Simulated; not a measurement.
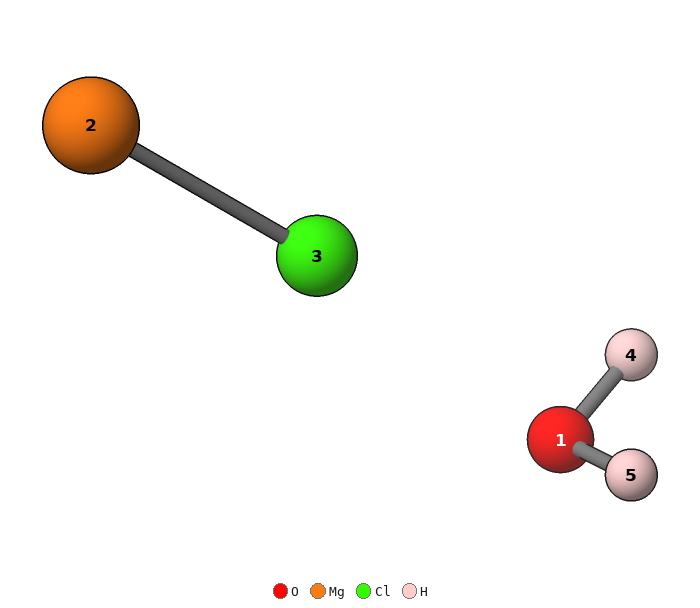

Numbered structure. Charge +1, singlet. The geometry was computed by an optimisation with PBE-D4/def2-SVP. No frequency run is at hand to confirm it as a minimum.

Question: How are the neighbours of atom 1 arranged?

Answer: O1 has 2 neighbours (H4 at 0.98, H5 at 0.98 Å); the arrangement is bent.

Question: Which bond is the longest?

Answer: Mg2–Cl3, 2.202 Å.

The run behind this (5 atoms in its input) needed 6.5 s (wall time) on 2 threads of Arm Neoverse V2. The host was shared with other jobs. The program was a development build.
